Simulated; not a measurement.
**AlBNH$_{3}$F: geometry relaxation (part 1 of 3)**

AlBNH$_{3}$F, multiplicity 2, computed with r2SCAN/def2-SVP, UKS.

Figures and captions count atoms from 1; the log counts them from 0 in places.

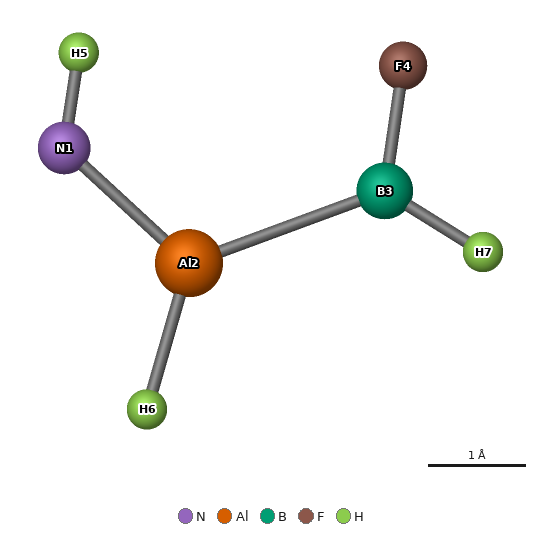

*The starting structure (ball-and-stick view, seen on its broad side; atoms are numbered from 1 in the order of the input). Sticks mark near contacts.*

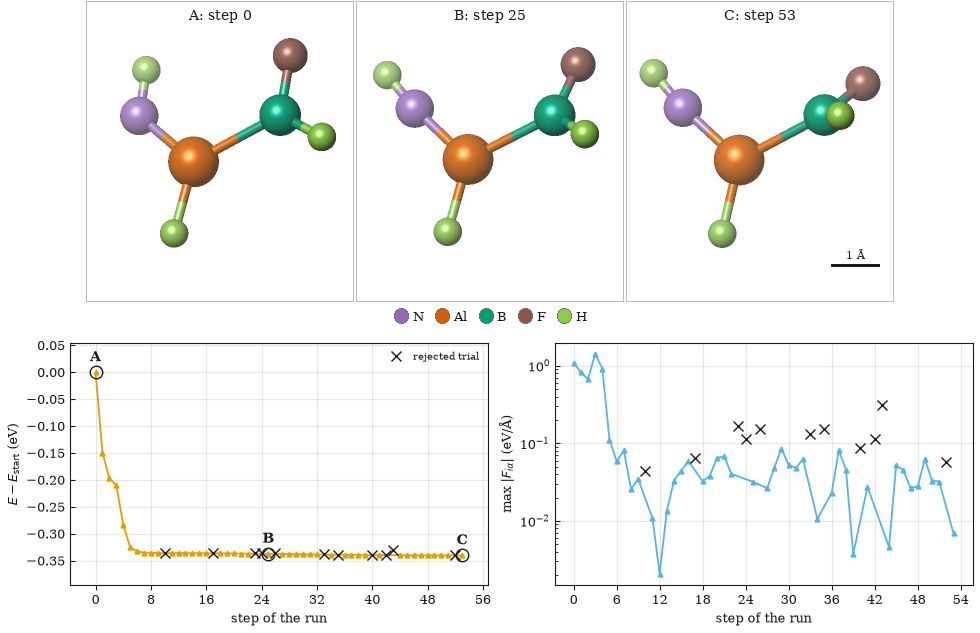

*Frames of the relaxation (ball-and-stick view, seen at a tilt) above the curves, on which the letters mark them (the first geometry is step 0 here and step 1 in the log).*

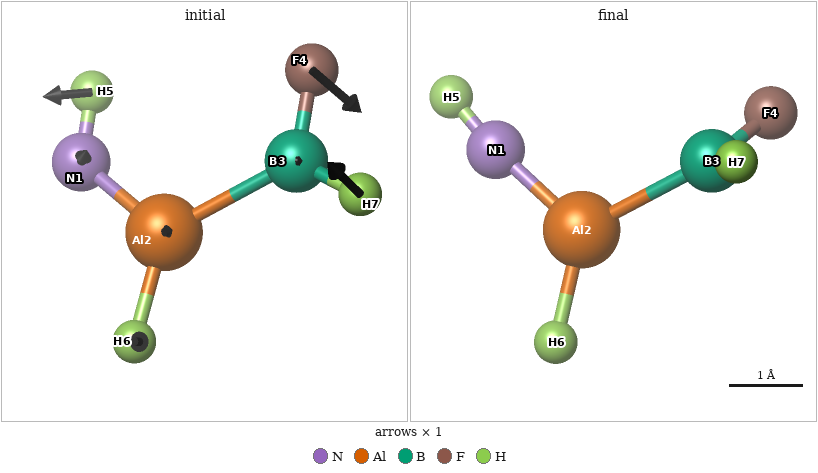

*Before (left) and after (right) the relaxation, at one scale (ball-and-stick view, seen at a tilt). The black arrows give the displacements, at true length.*

F4 moves most after the best rigid fit: 0.99 Å. Largest moves by element: F 0.99 Å, H 0.82 Å, N 0.28 Å, Al 0.16 Å, B 0.09 Å. Among the contacts that change: N1–Al2 1.770 → 1.742 Å, B3–H7 1.208 → 1.221 Å, N1–H5 1.008 → 1.012 Å. Among the angles that change: Al2–N1–H5 124.3° → 173.1°, Al2–B3–H7 127.4° → 124.0°, Al2–B3–F4 118.5° → 120.7°. After 53 geometry steps the energy has fallen by 0.340 eV. Largest force component: 1.1 eV/Å at the start, 0.0069 eV/Å at the end. The line search rejected the trial steps at points 10, 17, 23, 24, 26, 33, 35, 40 and more (counted from 0) and went back. (Atoms are counted from 1 in the order of the input.)

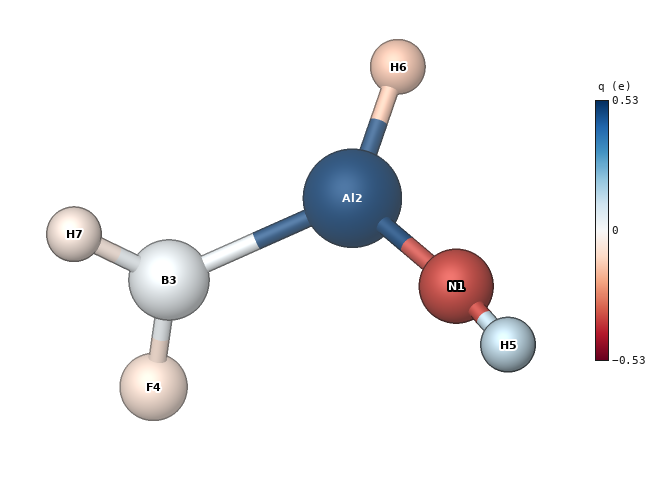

*Mulliken charges, as the colour of each atom (ball-and-stick view, seen at a tilt; atoms are numbered from 1 in the order of the input).*

By element: N −0.35, Al +0.51, B +0.04, F −0.10 and H −0.16 to +0.13 e.

These pictures come from the run below.

**Input**
```yaml
crystal:
  periodic: [false, false, false]
  atoms:
    - {symbol: "N", position_ang: [-1.034900, 1.238000, 0.178100]}
    - {symbol: Al, position_ang: [0.358400, 0.247200, 0.637000]}
    - {symbol: B, position_ang: [0.824000, -1.438600, -0.645900]}
    - {symbol: F, position_ang: [0.022100, -1.693000, -1.675500]}
    - {symbol: H, position_ang: [-1.614500, 1.063500, -0.627700]}
    - {symbol: H, position_ang: [1.149400, 0.679500, 1.946200]}
    - {symbol: H, position_ang: [1.753200, -2.203800, -0.542400]}
basis:
  gaussian:
    orbitals: def2-SVP
magnetization:
  spin_polarized: true
  initial_magnetization: 1
hamiltonian:
  xc: r2scan
relax: {}
```

Launched with:
```bash
dft run run.yaml --threads 1 --pin off --max-ram 3480MiB --events-out events.jsonl --progress --plain --runs-dir runs
```

**The program's output**
```
The last accepted step is kept in runs//last_step.txt (removed where the run ends without a failure and the disk answers)
Functional definition: r2SCAN
  name "r2SCAN"
  parameter k0 = 0.174
  parameter k1 = 0.065
  parameter a1 = 4.9479
  exchange = r2scan_x(k0 = k0, k1 = k1, a1 = a1)
  correlation = r2scan_c
841 factors; their error is unknown
mean field evaluation 1: about -11502.7502 eV, gradient 5.3e1 eV
mean field evaluation 2: about -11326.2901 eV, gradient 1.2e2 eV
mean field evaluation 4: about -11495.5359 eV, gradient 5.6e1 eV
mean field evaluation 8: about -11518.4696 eV, gradient 2.6e0 eV
mean field evaluation 16: about -11518.4808 eV, gradient 5.3e-3 eV
mean field evaluation 32: about -11518.4808 eV, gradient 7.5e-5 eV
mean field -11518.48076582 eV, -423.2963606372 hartree, gradient 3.2e-6 eV, S^2 0.767052; 3 other end points of the search recorded, 0 dependent functions left out
the calculation of the forces begins
reference -11518.48077865 eV, -423.2963611085 hartree; 19, 18 occupied and 56, 57 virtual orbitals, 841 factors
relax step   1: F+E_penalty+E_count = -11518.48076582 eV  Δ(F+E_penalty+E_count) = +0.000e0 eV  max|allowed force component| = 1.094e0 eV/Å  Δτ_max = 0.0000 Å  (111 SCF iters, accepted)
these checks for a lower state are left out or cut short: starts, cluster_reference, orbital_swaps, neighbouring_geometries, increment
841 factors; their error is unknown
mean field -11518.63064163 eV, -423.3018684718 hartree, gradient 2.0e-5 eV, S^2 0.768099; 0 other end points of the search recorded, 0 dependent functions left out
[... from here on the field's lines of each further geometry are left out, up to the last ...]
relax step   2: F+E_penalty+E_count = -11518.63064163 eV  Δ(F+E_penalty+E_count) = -1.499e-1 eV  max|allowed force component| = 8.176e-1 eV/Å  Δτ_max = 0.1432 Å  (45 SCF iters, accepted)
relax step   3: F+E_penalty+E_count = -11518.67738643 eV  Δ(F+E_penalty+E_count) = -4.674e-2 eV  max|allowed force component| = 6.730e-1 eV/Å  Δτ_max = 0.0602 Å  (45 SCF iters, accepted)
relax step   4: F+E_penalty+E_count = -11518.69095978 eV  Δ(F+E_penalty+E_count) = -1.357e-2 eV  max|allowed force component| = 1.417e0 eV/Å  Δτ_max = 0.1842 Å  (51 SCF iters, accepted)
relax step   5: F+E_penalty+E_count = -11518.76366414 eV  Δ(F+E_penalty+E_count) = -7.270e-2 eV  max|allowed force component| = 9.177e-1 eV/Å  Δτ_max = 0.2000 Å  (48 SCF iters, accepted)
relax step   6: F+E_penalty+E_count = -11518.80591393 eV  Δ(F+E_penalty+E_count) = -4.225e-2 eV  max|allowed force component| = 1.118e-1 eV/Å  Δτ_max = 0.1317 Å  (46 SCF iters, accepted)
relax step   7: F+E_penalty+E_count = -11518.81324486 eV  Δ(F+E_penalty+E_count) = -7.331e-3 eV  max|allowed force component| = 5.865e-2 eV/Å  Δτ_max = 0.1148 Å  (46 SCF iters, accepted)
relax step   8: F+E_penalty+E_count = -11518.81560271 eV  Δ(F+E_penalty+E_count) = -2.358e-3 eV  max|allowed force component| = 8.087e-2 eV/Å  Δτ_max = 0.0695 Å  (45 SCF iters, accepted)
relax step   9: F+E_penalty+E_count = -11518.81632432 eV  Δ(F+E_penalty+E_count) = -7.216e-4 eV  max|allowed force component| = 2.571e-2 eV/Å  Δτ_max = 0.0163 Å  (49 SCF iters, accepted)
relax step  10: F+E_penalty+E_count = -11518.81646158 eV  Δ(F+E_penalty+E_count) = -1.373e-4 eV  max|allowed force component| = 3.485e-2 eV/Å  Δτ_max = 0.0240 Å  (46 SCF iters, accepted)
relax step  11: F+E_penalty+E_count = -11518.81635369 eV  Δ(F+E_penalty+E_count) = +1.079e-4 eV  max|allowed force component| = 4.348e-2 eV/Å  Δτ_max = 0.0084 Å  (49 SCF iters, rejected (line search))
relax step  12: F+E_penalty+E_count = -11518.81655570 eV  Δ(F+E_penalty+E_count) = -9.412e-5 eV  max|allowed force component| = 1.080e-2 eV/Å  Δτ_max = 0.0042 Å  (37 SCF iters, accepted)
relax step  13: F+E_penalty+E_count = -11518.81659420 eV  Δ(F+E_penalty+E_count) = -3.850e-5 eV  max|allowed force component| = 2.086e-3 eV/Å  Δτ_max = 0.0113 Å  (47 SCF iters, accepted)
relax step  14: F+E_penalty+E_count = -11518.81664886 eV  Δ(F+E_penalty+E_count) = -5.465e-5 eV  max|allowed force component| = 1.341e-2 eV/Å  Δτ_max = 0.0311 Å  (43 SCF iters, accepted)
relax step  15: F+E_penalty+E_count = -11518.81668887 eV  Δ(F+E_penalty+E_count) = -4.002e-5 eV  max|allowed force component| = 3.311e-2 eV/Å  Δτ_max = 0.0255 Å  (44 SCF iters, accepted)
relax step  16: F+E_penalty+E_count = -11518.81673746 eV  Δ(F+E_penalty+E_count) = -4.859e-5 eV  max|allowed force component| = 4.435e-2 eV/Å  Δτ_max = 0.0149 Å  (43 SCF iters, accepted)
relax step  17: F+E_penalty+E_count = -11518.81678547 eV  Δ(F+E_penalty+E_count) = -4.801e-5 eV  max|allowed force component| = 5.940e-2 eV/Å  Δτ_max = 0.0224 Å  (44 SCF iters, accepted)
relax step  18: F+E_penalty+E_count = -11518.81674959 eV  Δ(F+E_penalty+E_count) = +3.588e-5 eV  max|allowed force component| = 6.375e-2 eV/Å  Δτ_max = 0.0195 Å  (44 SCF iters, rejected (line search))
relax step  19: F+E_penalty+E_count = -11518.81690197 eV  Δ(F+E_penalty+E_count) = -1.165e-4 eV  max|allowed force component| = 3.239e-2 eV/Å  Δτ_max = 0.0095 Å  (44 SCF iters, accepted)
relax step  20: F+E_penalty+E_count = -11518.81705036 eV  Δ(F+E_penalty+E_count) = -1.484e-4 eV  max|allowed force component| = 3.844e-2 eV/Å  Δτ_max = 0.0429 Å  (40 SCF iters, accepted)
relax step  21: F+E_penalty+E_count = -11518.81717339 eV  Δ(F+E_penalty+E_count) = -1.230e-4 eV  max|allowed force component| = 6.436e-2 eV/Å  Δτ_max = 0.0395 Å  (41 SCF iters, accepted)
relax step  22: F+E_penalty+E_count = -11518.81733096 eV  Δ(F+E_penalty+E_count) = -1.576e-4 eV  max|allowed force component| = 6.841e-2 eV/Å  Δτ_max = 0.0257 Å  (45 SCF iters, accepted)
relax step  23: F+E_penalty+E_count = -11518.81772095 eV  Δ(F+E_penalty+E_count) = -3.900e-4 eV  max|allowed force component| = 4.043e-2 eV/Å  Δτ_max = 0.0562 Å  (44 SCF iters, accepted)
relax step  24: F+E_penalty+E_count = -11518.81727320 eV  Δ(F+E_penalty+E_count) = +4.477e-4 eV  max|allowed force component| = 1.671e-1 eV/Å  Δτ_max = 0.1022 Å  (43 SCF iters, rejected (line search))
relax step  25: F+E_penalty+E_count = -11518.81693574 eV  Δ(F+E_penalty+E_count) = +7.852e-4 eV  max|allowed force component| = 1.138e-1 eV/Å  Δτ_max = 0.0096 Å  (48 SCF iters, rejected (line search))
relax step  26: F+E_penalty+E_count = -11518.81778912 eV  Δ(F+E_penalty+E_count) = -6.817e-5 eV  max|allowed force component| = 3.194e-2 eV/Å  Δτ_max = 0.0048 Å  (36 SCF iters, accepted)
relax step  27: F+E_penalty+E_count = -11518.81728824 eV  Δ(F+E_penalty+E_count) = +5.009e-4 eV  max|allowed force component| = 1.520e-1 eV/Å  Δτ_max = 0.0981 Å  (48 SCF iters, rejected (line search))
relax step  28: F+E_penalty+E_count = -11518.81807273 eV  Δ(F+E_penalty+E_count) = -2.836e-4 eV  max|allowed force component| = 2.640e-2 eV/Å  Δτ_max = 0.0478 Å  (43 SCF iters, accepted)
relax step  29: F+E_penalty+E_count = -11518.81837133 eV  Δ(F+E_penalty+E_count) = -2.986e-4 eV  max|allowed force component| = 4.849e-2 eV/Å  Δτ_max = 0.0487 Å  (44 SCF iters, accepted)
relax step  30: F+E_penalty+E_count = -11518.81849517 eV  Δ(F+E_penalty+E_count) = -1.238e-4 eV  max|allowed force component| = 8.562e-2 eV/Å  Δτ_max = 0.0481 Å  (46 SCF iters, accepted)
relax step  31: F+E_penalty+E_count = -11518.81872710 eV  Δ(F+E_penalty+E_count) = -2.319e-4 eV  max|allowed force component| = 5.263e-2 eV/Å  Δτ_max = 0.0114 Å  (47 SCF iters, accepted)
relax step  32: F+E_penalty+E_count = -11518.81893167 eV  Δ(F+E_penalty+E_count) = -2.046e-4 eV  max|allowed force component| = 4.811e-2 eV/Å  Δτ_max = 0.0469 Å  (45 SCF iters, accepted)
relax step  33: F+E_penalty+E_count = -11518.81913719 eV  Δ(F+E_penalty+E_count) = -2.055e-4 eV  max|allowed force component| = 6.214e-2 eV/Å  Δτ_max = 0.0251 Å  (42 SCF iters, accepted)
relax step  34: F+E_penalty+E_count = -11518.81885659 eV  Δ(F+E_penalty+E_count) = +2.806e-4 eV  max|allowed force component| = 1.327e-1 eV/Å  Δτ_max = 0.0713 Å  (46 SCF iters, rejected (line search))
relax step  35: F+E_penalty+E_count = -11518.81957573 eV  Δ(F+E_penalty+E_count) = -4.385e-4 eV  max|allowed force component| = 1.060e-2 eV/Å  Δτ_max = 0.0357 Å  (46 SCF iters, accepted)
relax step  36: F+E_penalty+E_count = -11518.81934119 eV  Δ(F+E_penalty+E_count) = +2.345e-4 eV  max|allowed force component| = 1.508e-1 eV/Å  Δτ_max = 0.0877 Å  (45 SCF iters, rejected (line search))
relax step  37: F+E_penalty+E_count = -11518.81980006 eV  Δ(F+E_penalty+E_count) = -2.243e-4 eV  max|allowed force component| = 2.298e-2 eV/Å  Δτ_max = 0.0387 Å  (45 SCF iters, accepted)
relax step  38: F+E_penalty+E_count = -11518.81989997 eV  Δ(F+E_penalty+E_count) = -9.991e-5 eV  max|allowed force component| = 8.137e-2 eV/Å  Δτ_max = 0.0488 Å  (44 SCF iters, accepted)
relax step  39: F+E_penalty+E_count = -11518.82002807 eV  Δ(F+E_penalty+E_count) = -1.281e-4 eV  max|allowed force component| = 4.540e-2 eV/Å  Δτ_max = 0.0039 Å  (37 SCF iters, accepted)
relax step  40: F+E_penalty+E_count = -11518.82023043 eV  Δ(F+E_penalty+E_count) = -2.024e-4 eV  max|allowed force component| = 3.743e-3 eV/Å  Δτ_max = 0.0224 Å  (45 SCF iters, accepted)
relax step  41: F+E_penalty+E_count = -11518.81999565 eV  Δ(F+E_penalty+E_count) = +2.348e-4 eV  max|allowed force component| = 8.662e-2 eV/Å  Δτ_max = 0.0659 Å  (43 SCF iters, rejected (line search))
relax step  42: F+E_penalty+E_count = -11518.82032735 eV  Δ(F+E_penalty+E_count) = -9.693e-5 eV  max|allowed force component| = 2.750e-2 eV/Å  Δτ_max = 0.0321 Å  (43 SCF iters, accepted)
relax step  43: F+E_penalty+E_count = -11518.82028804 eV  Δ(F+E_penalty+E_count) = +3.932e-5 eV  max|allowed force component| = 1.122e-1 eV/Å  Δτ_max = 0.0831 Å  (43 SCF iters, rejected (line search))
relax step  44: F+E_penalty+E_count = -11518.81050451 eV  Δ(F+E_penalty+E_count) = +9.823e-3 eV  max|allowed force component| = 3.091e-1 eV/Å  Δτ_max = 0.0415 Å  (44 SCF iters, rejected (line search))
relax step  45: F+E_penalty+E_count = -11518.82047682 eV  Δ(F+E_penalty+E_count) = -1.495e-4 eV  max|allowed force component| = 4.596e-3 eV/Å  Δτ_max = 0.0208 Å  (44 SCF iters, accepted)
relax step  46: F+E_penalty+E_count = -11518.82055598 eV  Δ(F+E_penalty+E_count) = -7.916e-5 eV  max|allowed force component| = 5.232e-2 eV/Å  Δτ_max = 0.0414 Å  (44 SCF iters, accepted)
relax step  47: F+E_penalty+E_count = -11518.82060133 eV  Δ(F+E_penalty+E_count) = -4.535e-5 eV  max|allowed force component| = 4.486e-2 eV/Å  Δτ_max = 0.0020 Å  (34 SCF iters, accepted)
relax step  48: F+E_penalty+E_count = -11518.82064021 eV  Δ(F+E_penalty+E_count) = -3.889e-5 eV  max|allowed force component| = 2.647e-2 eV/Å  Δτ_max = 0.0054 Å  (39 SCF iters, accepted)
relax step  49: F+E_penalty+E_count = -11518.82069079 eV  Δ(F+E_penalty+E_count) = -5.057e-5 eV  max|allowed force component| = 2.784e-2 eV/Å  Δτ_max = 0.0160 Å  (43 SCF iters, accepted)
relax step  50: F+E_penalty+E_count = -11518.82074267 eV  Δ(F+E_penalty+E_count) = -5.188e-5 eV  max|allowed force component| = 6.220e-2 eV/Å  Δτ_max = 0.0531 Å  (43 SCF iters, accepted)
relax step  51: F+E_penalty+E_count = -11518.82079115 eV  Δ(F+E_penalty+E_count) = -4.848e-5 eV  max|allowed force component| = 3.307e-2 eV/Å  Δτ_max = 0.0028 Å  (39 SCF iters, accepted)
relax step  52: F+E_penalty+E_count = -11518.82079140 eV  Δ(F+E_penalty+E_count) = -2.455e-7 eV  max|allowed force component| = 3.207e-2 eV/Å  Δτ_max = 0.0001 Å  (30 SCF iters, accepted)
relax step  53: F+E_penalty+E_count = -11518.82063418 eV  Δ(F+E_penalty+E_count) = +1.572e-4 eV  max|allowed force component| = 5.793e-2 eV/Å  Δτ_max = 0.0103 Å  (39 SCF iters, rejected (line search))
the calculation of the forces begins
reference -11518.82087761 eV, -423.3088595150 hartree; 19, 18 occupied and 56, 57 virtual orbitals, 841 factors
```

Cost: the run behind this (7 atoms in its input) took 6.9 min of wall time on one thread of Arm Neoverse V1. The host was shared, so the time is rough. The program was a development build.
